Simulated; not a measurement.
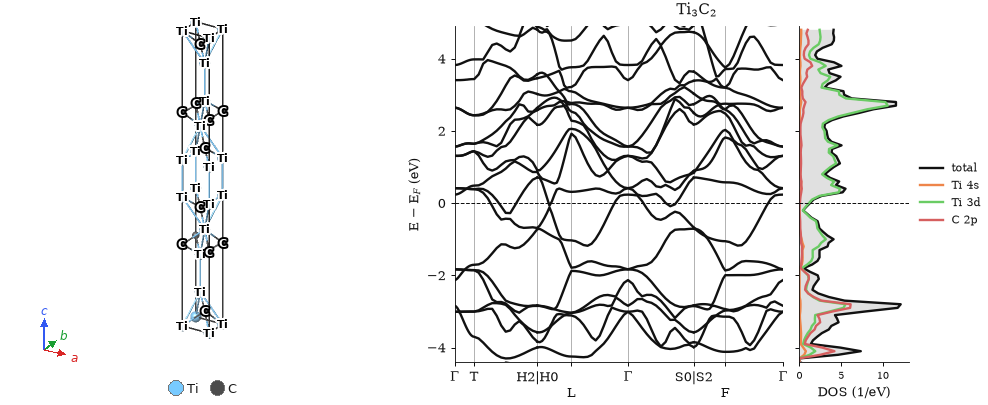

Band structure and density of states, beside the structure. Energies are counted from the Fermi level. The partial curves are projected on Löwdin-orthogonalised atomic shells.

Input of the run:

```
crystal:
  lattice:
    - [1.5364052883, 0.8870440068, 7.596486]
    - [-1.5364052883, 0.8870440068, 7.596486]
    - [0.0, -1.7740880135, 7.596486]
  atoms:
    - { symbol: Ti, position: [0.436703, 0.436703, 0.436703] }
    - { symbol: Ti, position: [0.563297, 0.563297, 0.563297] }
    - { symbol: Ti, position: [0.0, 0.0, 0.0] }
    - { symbol: C, position: [0.72364, 0.72364, 0.72364] }
    - { symbol: C, position: [0.27636, 0.27636, 0.27636] }
basis:
  ecutwfc: 420
kpoints:
  mp_grid: { grid: [12, 12, 12] }
  band_path:
    path:
      - [[0.0, 0.0, 0.0], [0.5, 0.5, 0.5], [0.82424313, 0.17575687, 0.5]]
      - [[0.5, -0.17575687, 0.17575687], [0.5, 0.0, 0.0], [0.0, 0.0, 0.0], [0.33787843, -0.33787843, 0.0]]
      - [[0.66212157, 0.0, 0.33787843], [0.5, 0.0, 0.5], [0.0, 0.0, 0.0]]
    npoints: 14
hamiltonian:
  xc: pbesol
scf:
  occupations: { method: gaussian, width: 0.1 }
  n_extra_bands: 12
output:
  forces: true
  stress: true
  eigenvalues: true
  populations: true
  dos: { projected: true, de: 0.02, nscf_kmesh: { grid: [15, 15, 15] } }
  bader: true
  write_density: true
  write_potential: true
  elf: true
  volumetric_format: npy
```

Run as:
```bash
dft run input.yaml --threads 1 --pin off --max-ram 3072MiB --backend cpu --events-out ev --progress --plain --runs-dir out
```

### Does this material conduct, going by its bands?

A metal: 2 bands cross the Fermi level along this path.

### Which levels at Γ lie nearest to the Fermi level?

At Γ the nearest levels lie 1.83 eV below and 0.24 eV above the Fermi level.

The structure is an invented one, so it need not be a known or stable phase. The cell is at −6 GPa in this functional.

Run time: the PBEsol single point behind this (5 atoms in its input) took 99 s on one thread of Arm Neoverse V1, with a peak memory of 0.67 GiB. The host was shared with other jobs. The program was a development build.
